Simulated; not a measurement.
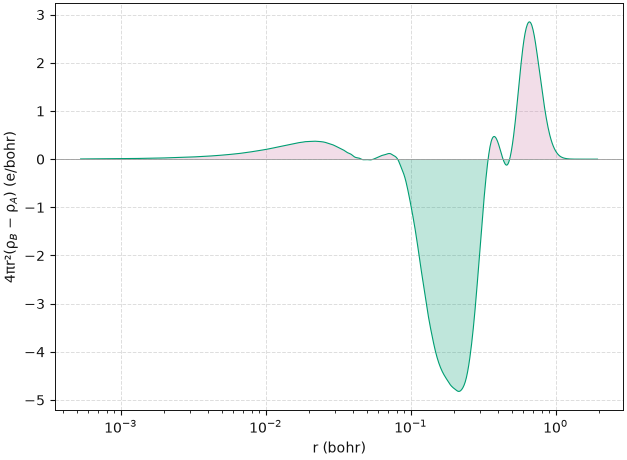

Am⁷⁶⁺ (Z = 95, 19 electrons) was computed in two configurations: [Ar] 4f1 (4f5/2: 1); [Ar] 6p1 (6p1/2: 1). Method: Dirac Kohn-Sham, BLYP, spin-unpolarised, spherical densities, finite nucleus; computed with the in-house radial solver.

The plot shows the radial density of run B less that of run A; on the logarithmic r axis, areas aren't charges.

Q: Which run is A and which is B? Where does the charge move?

Answer: A is [Ar] 4f1 (4f5/2: 1); B is [Ar] 6p1 (6p1/2: 1). B holds 0.80 electrons more than A where the difference is positive (most at r = 0.66 bohr) and 0.80 electrons fewer where it is negative (most at r = 0.22 bohr), with no net change. The energy of B less that of A is 2674 eV.

Time and hardware: of two timed runs behind this, the shorter needed 0.07 s of wall time and the longer 0.11 s, on one thread (processor not recorded).
